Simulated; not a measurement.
# Calculations on Si2H4F4

Part 1: Relaxation

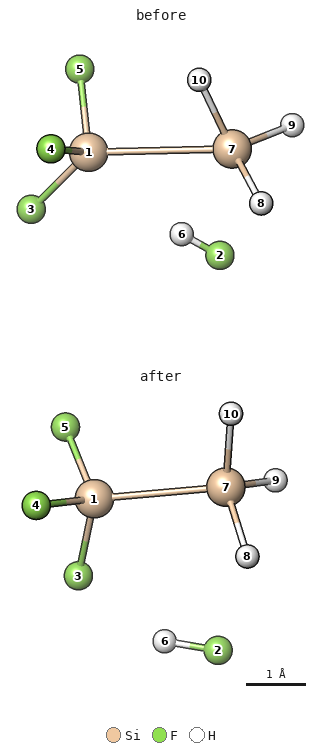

The structure of Si2H4F4 (started from a transition state, displaced along its imaginary mode) before (top) and after (bottom) a relaxation, at one scale.

The picture is a ball-and-stick view, seen at a tilt.

Level of theory: RKS PBE0-D4/def2-TZVP.

Input
```yaml
crystal:
  periodic: [false, false, false]
  atoms:
    - {symbol: Si, position_ang: [-0.905714, -0.929054, -0.018683]}
    - {symbol: F, position_ang: [1.928554, -0.425231, -0.371971]}
    - {symbol: F, position_ang: [-0.644332, -2.491203, -0.309354]}
    - {symbol: F, position_ang: [-1.591944, -0.895080, 1.397435]}
    - {symbol: F, position_ang: [-1.951168, -0.498816, -1.124651]}
    - {symbol: H, position_ang: [1.222455, -0.668758, -0.254267]}
    - {symbol: Si, position_ang: [0.486736, 1.149792, 0.111829]}
    - {symbol: H, position_ang: [1.319771, 1.370149, 1.329175]}
    - {symbol: H, position_ang: [0.990499, 1.805452, -1.124756]}
    - {symbol: H, position_ang: [-0.854757, 1.582749, 0.365143]}
basis:
  gaussian: {orbitals: def2-TZVP}
hamiltonian: {xc: pbe0, dispersion: d4}
relax: {f_tol: 0.005, max_steps: 200}
```

Launched with:
```bash
dft run in.yaml --threads 8 --pin off --events-out ev --progress --plain --max-ram 19148MiB
```

Summarise the run.

Answer. After 12 geometry steps the energy has fallen by 289.4 kJ/mol. Largest force component: 20 eV/Å at the start, 0.001 eV/Å at the end. The largest move after the best rigid fit is that of H6, 1.02 Å. Largest moves by element: H 1.02 Å, F 0.82 Å, Si 0.46 Å. Some distances before and after: H6–Si7 1.996 → 3.396 Å, F2–Si7 2.189 → 3.300 Å, Si1–H6 2.157 → 2.973 Å, Si1–Si7 2.506 → 2.330 Å. Bond angles that change, for instance: Si1–Si7–H10 74.9° → 106.2°, F3–Si1–Si7 136.4° → 112.6°, F4–Si1–Si7 100.2° → 112.7°.

Part 2: Relaxation

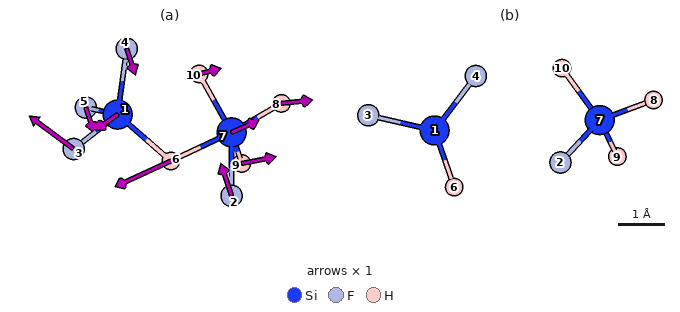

The structure of Si2H4F4 (started from a transition state, displaced along its imaginary mode) before (left) and after (right) a relaxation, at one scale. The purple arrows give the displacements, at their true length.

The picture is a ball-and-stick view, seen at a tilt.

These are results of RKS PBE0-D4/def2-TZVP, not measurements. Settings: force threshold 0.005 eV/Å; at most 200 steps.

Summarise the run.

Answer. H6 moves most after the best rigid fit: 1.69 Å. Largest moves by element: H 1.69 Å, F 1.25 Å, Si 0.82 Å. Among the contacts that change: H6–Si7 1.777 → 4.283 Å, Si1–Si7 2.703 → 4.081 Å, Si1–H6 1.568 → 1.458 Å, Si7–H10 1.578 → 1.479 Å. Bonds break, among them: H6–Si7 (1.78 → 4.28 Å). Bond angles that change, for instance: F2–Si7–H10 150.9° → 108.2°, F3–Si1–H6 96.4° → 109.9°, F2–Si7–H8 95.2° → 107.7°. After 18 geometry steps the energy has fallen by 50.1 kcal/mol. The largest force component goes from 1.9 to 0.0014 eV/Å.

Part 3: Path

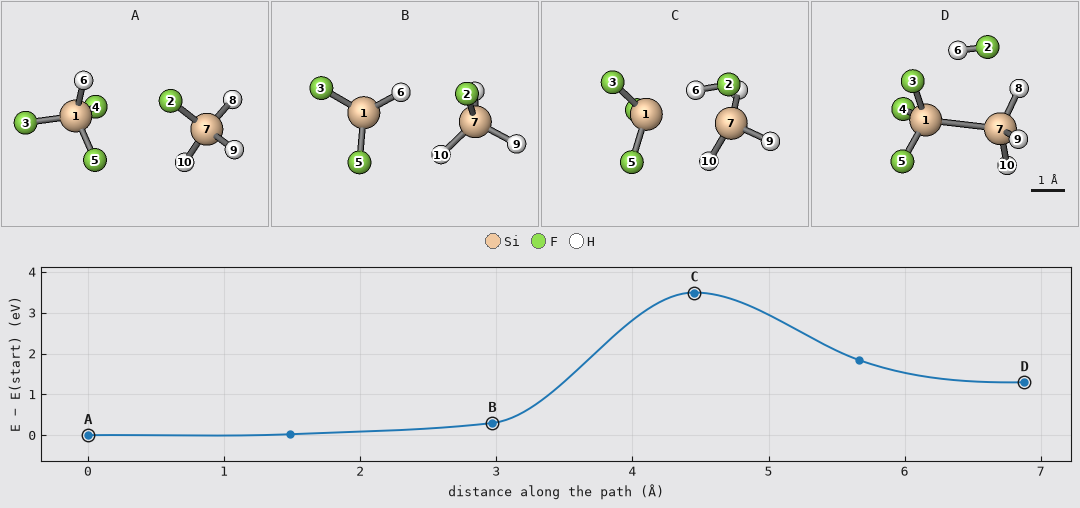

NEB run on Si$_{2}$H$_{4}$F$_{4}$, made up at the start of SiHF3 and SiH₃F. Images are numbered from 0 (start) to 5 (end). Frames A to D are images 0, 2, 3, 5. The picture is a ball-and-stick view, seen from a free direction.

Theory: RKS BHLYP-D4/def2-SVP. Settings: 4 movable images; climbing image.

> What happens along the path, and what is the barrier?

Forward barrier 3.49 eV, backward barrier 2.20 eV, with image 3 at the top; the reaction energy is +1.30 eV. Breaking: F2–Si7 (1.61 → 1.94 at the top → 3.30 Å), Si1–H6 (1.46 → 1.90 at the top → 2.97 Å). Forming: F2–H6 (2.81 → 1.07 at the top → 0.93 Å), Si1–Si7 (4.08 → 2.67 at the top → 2.33 Å). The band converged in 30 iterations. The largest component of the band force went from 5.7 to 0.048 eV/Å. The climbing image converged on the top of the path. The largest force component is 0.97 eV/Å at the start and 0.58 eV/Å at the end; unless such forces sit on atoms held in place, that end is no minimum, and the barrier measured from it can be far off.

Limits of the set-up: the start holds two separate molecules, 2.8 Å apart at their closest, whose relative position is a soft coordinate.

The run took 2.3 min on 8 threads of Arm Neoverse V1, on a shared host.
